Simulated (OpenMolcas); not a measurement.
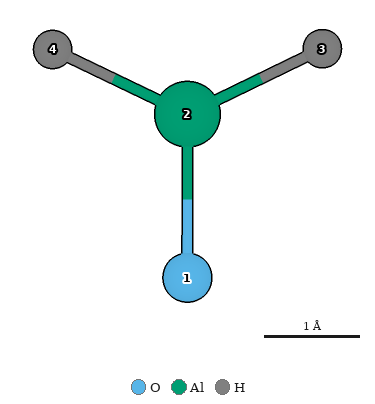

*The input geometry (ball-and-stick view, seen on its broad side; atoms are numbered from 1 in the order of the input). Sticks mark near contacts.*

Energy and gradient calculation, with input and output: AlH₂O (part 1 of 3)

The run: energy and gradient calculation of AlH₂O, multiplicity 2, SMILES [O][AlH2]. Method and program: CASSCF/ANO-R2, sfX2C (OpenMolcas 26.06).

The geometry comes from this level: PBE0-D4/def2-TZVP.

Input file
```
>>> EXPORT MOLCAS_PRINT=2
&GATEWAY
Coord
4
angstrom
O        0.062600      -0.856300       1.401400
Al       0.011300       0.029900      -0.080400
H       -1.149600      -0.360800      -1.076000
H        1.131100       1.126800      -0.265300
Basis=ANO-R2
Group=NoSym
RICD
&SEWARD
&RASSCF
FileOrb=$CurrDir/step2.RasOrb
Spin=2
Nactel=3 0 0
Inactive=10
Ras2=3
OrbListing=NoCore
&ALASKA
```

Machine: 1 thread of Intel Xeon @ 2.50GHz (Skylake/Cascade Lake), 160 GiB of memory available, shared host.

Run as:
```bash
export MOLCAS_MEM=1860
pymolcas step5.input > step5.log
```

The program's output
```
--- Start Module: gateway ---

                                              &GATEWAY

                       available to each process: 1.9 GB of memory, 1 thread

++    Symmetry information:
      ---------------------

                    Character Table for C1

                             E
                    a        1  x, y, xy, Rz, z, xz, Ry, yz, Rx, I
--

++    Basis set information:
      ----------------------

      Basis set label: O.ANO-R...4S4P2D1F.

      Electronic valence basis set:
      ------------------
      Associated Effective Charge   8.000000 au
      Associated Actual Charge      8.000000 au
      Nuclear Model: Finite nucleus - Gaussian distribution
        Gaussian exponent, Xi/bohr**(-2):  5.86314E+08

      Shell  nPrim  nBasis  Cartesian Spherical Contaminant
         s      13       4        X
         p       8       4        X
         d       4       2                 X
         f       3       1                 X

      Basis set label: AL.ANO-R...5S5P3D1F.

      Electronic valence basis set:
      ------------------
      Associated Effective Charge  13.000000 au
      Associated Actual Charge     13.000000 au
      Nuclear Model: Finite nucleus - Gaussian distribution
        Gaussian exponent, Xi/bohr**(-2):  4.43360E+08

      Shell  nPrim  nBasis  Cartesian Spherical Contaminant
         s      16       5        X
         p      11       5        X
         d       7       3                 X
         f       5       1                 X

      Basis set label: H.ANO-R...3S2P1D.

      Electronic valence basis set:
      ------------------
      Associated Effective Charge   1.000000 au
      Associated Actual Charge      1.000000 au
      Nuclear Model: Finite nucleus - Gaussian distribution
        Gaussian exponent, Xi/bohr**(-2):  2.12482E+09

      Shell  nPrim  nBasis  Cartesian Spherical Contaminant
         s       7       3        X
         p       4       2        X
         d       2       1                 X
--

++    Molecular structure info:
      -------------------------

                    ************************************************
                    **** Cartesian Coordinates / bohr, angstrom ****
                    ************************************************

     Center  Label                x              y              z                     x              y              z
        1      O1               0.118297      -1.618172       2.648262              0.062600      -0.856300       1.401400
        2      AL2              0.021354       0.056503      -0.151934              0.011300       0.029900      -0.080400
        3      H3              -2.172429      -0.681813      -2.033345             -1.149600      -0.360800      -1.076000
        4      H4               2.137469       2.129343      -0.501344              1.131100       1.126800      -0.265300

                    ***************************************
                    *    InterNuclear Distances / bohr    *
                    ***************************************

               1 O1            2 AL2           3 H3            4 H4
    1 O1       0.000000
    2 AL2      3.264205        0.000000
    3 H3       5.295436        2.982868        0.000000
    4 H4       5.295371        2.982734        5.368878        0.000000

                    *******************************************
                    *    InterNuclear Distances / angstrom    *
                    *******************************************

               1 O1            2 AL2           3 H3            4 H4
    1 O1       0.000000
    2 AL2      1.727343        0.000000
    3 H3       2.802224        1.578466        0.000000
    4 H4       2.802190        1.578395        2.841088        0.000000

                    **************************************
                    *    Valence Bond Angles / degree    *
                    **************************************
                          Atom centers                 Phi
                      3 H3       2 AL2      4 H4       128.31
--

            Nuclear Potential Energy             43.78513096 au

--- Stop Module: gateway /rc=_RC_ALL_IS_WELL_ ---
--- Module gateway spent 1 second ---

--- Start Module: seward ---

                                              &SEWARD

                       available to each process: 1.9 GB of memory, 1 thread

               SEWARD will generate:
                  Multipole Moment integrals up to order  2
                  Kinetic Energy integrals
                  Nuclear Attraction integrals (finite nuclei - Gaussian type)
                  One-Electron Hamiltonian integrals
                  Velocity integrals
                  Relativistic X2C integrals
                  Orbital angular momentum around (  0.0541  -0.5090   0.7936 )
                  Velocity quadrupole around (  0.0541  -0.5090   0.7936 )
                  Atomic mean-field integrals
                  RI decomposed two-electron repulsion integrals stored Cholesky style
                   - acCD auxiliary basis
                   - CD Threshold:   1.00E-04

                   Integrals are discarded if absolute value <: 1.00E-14
                   Integral cutoff threshold is set to       <: 1.00E-16

            Nuclear Potential Energy             43.78513096 au

      Basis set specifications :
      Symmetry species         a
      Basis functions          103

--- Stop Module: seward /rc=_RC_ALL_IS_WELL_ ---
--- Module seward spent 3 seconds ---

--- Start Module: rasscf ---

                                              &RASSCF

                       available to each process: 1.9 GB of memory, 1 thread

      Header of the ONEINT file:
      --------------------------

      OrdInt status: non-squared

      Cartesian coordinates in angstrom:
      -----------------------------------------------------
      No.  Label        X            Y            Z
      -----------------------------------------------------
       1   O1         0.06260000  -0.85630000   1.40140000
       2   AL2        0.01130000   0.02990000  -0.08040000
       3   H3        -1.14960000  -0.36080000  -1.07600000
       4   H4         1.13110000   1.12680000  -0.26530000
      -----------------------------------------------------
      Nuclear repulsion energy =   43.78513096

++    Wave function specifications:
      -----------------------------

      Number of closed shell electrons          20
      Number of electrons in active shells       3
      Max number of holes in RAS1 space          0
      Max nr of electrons in RAS3 space          0
      Number of inactive orbitals               10
      Number of active orbitals                  3
      Number of secondary orbitals              90
      Spin quantum number                      0.5
      State symmetry                             1
--

++    Orbital specifications:
      -----------------------

      Symmetry species                           1
                                                 a
      Frozen orbitals                            0
      Inactive orbitals                         10
      Active orbitals                            3
      RAS1 orbitals                              0
      RAS2 orbitals                              3
      RAS3 orbitals                              0
      Secondary orbitals                        90
      Deleted orbitals                           0
      Number of basis functions                103
--

++    CI expansion specifications:
      ----------------------------

      Number of CSFs                             8
      Number of determinants                     9
      Number of root(s) required                 1
      Root chosen for geometry opt.              1
      CI root used                               1

      highest root included in the CI            1
      max. size of the explicit Hamiltonian      8
--

++    Optimization specifications:
      ----------------------------

      RASSCF algorithm: LK RI/DF
      Maximum number of macro iterations       200
      Maximum number of SX iterations          100
      Threshold for RASSCF energy            1.000E-08
      Threshold for max MO rotation          1.000E-01
      Threshold for max BLB element          1.000E-04
      Level shift parameter                  5.000E-01
      Make Quasi-Newton update
--

      The MO-coefficients are taken from the file:
      step2.RasOrb
      Title: RASSCF average (pseudo-natural) orbitals

      Total molecular charge    0.00

      ************************************************************************************************************************
      *                                            Wave function control section                                             *
      ************************************************************************************************************************

                                         RASSCF iterations: Energy and convergence statistics
                                         ----------------------------------------------------

          iter iter root      energy       change     param      element    value   shift minimum  type update hh:mm:ss
 Nr of preliminary CI iterations:   1
        1   1    4    1  -318.47612400    0.00E+00  -2.06E-04    8  22 1 -3.12E-05   0.28   0.00    SX    NO    0:00:00
        2   1    4    1  -318.47612401   -9.65E-09  -9.68E-05   11  28 1  1.72E-05   0.28   0.00    SX    NO    0:00:00
        3   1    4    1  -318.47612401   -3.18E-09  -5.52E-05   11  28 1  1.09E-05   0.28   0.00    SX    NO    0:00:00
        4   1    4    1  -318.47612401   -1.75E-09   6.05E-05   11  28 1  6.66E-06   0.28   0.00    SX    NO    0:00:00
      Convergence after  4 iterations
        5   1    4    1  -318.47612402   -1.42E-09   6.05E-05    7  11 1  4.19E-06   0.28   0.00    SX    NO    0:00:00

      ************************************************************************************************************************
                                                      Wave function printout:
                       occupation of active orbitals, and spin coupling of open shells (u,d: Spin up or down)
      ************************************************************************************************************************

      Note: transformation to natural orbitals
      has been made, which may change the order of the CSFs.

      printout of CI-coefficients larger than  0.05 for root  1
      energy=    -318.476124
      conf/sym  111     Coeff  Weight
             1  2u0   0.99521 0.99044
             8  0u2   0.09399 0.00883

      Natural orbitals and occupation numbers for root  1
      sym 1:   1.981605   1.000000   0.018395

      ************************************************************************************************************************
      *                                                    Final results                                                     *
      ************************************************************************************************************************

++    Final optimization conditions:
      ------------------------------

      Average CI energy                            -318.47612402
      RASSCF energy for state  1                   -318.47612402
      Super-CI energy                                -0.00000000
      RASSCF energy change                           -0.00000000
      Max change in MO coefficients               5.396E-05
      Max non-diagonal density matrix element     6.053E-05
      Maximum BLB matrix element                  4.189E-06
      (orbital pair   7,  11 in symmetry   1)
      Norm of electronic gradient            1.181E-05
--

      Final state energy(ies):
      ------------------------

::    RASSCF root number  1 Total energy:   -318.47612402

++    Molecular orbitals:
      -------------------

      Pseudonatural active orbitals and approximate occupation numbers

      Molecular orbitals for symmetry species 1: a

      Orbital                 1         2         3         4         5         6         7         8         9        10
      Energy           -58.6072  -20.5999   -4.9211   -3.2168   -3.2151   -3.2140   -1.2503   -0.6020   -0.5084   -0.4544
      Occ. No.           2.0000    2.0000    2.0000    2.0000    2.0000    2.0000    2.0000    2.0000    2.0000    2.0000
```

The OpenMolcas run behind this (4 atoms in its input) took 17 s on one thread of Intel Xeon Platinum 8259CL (Skylake/Cascade Lake). The machine was shared with other jobs, which can slow a run.
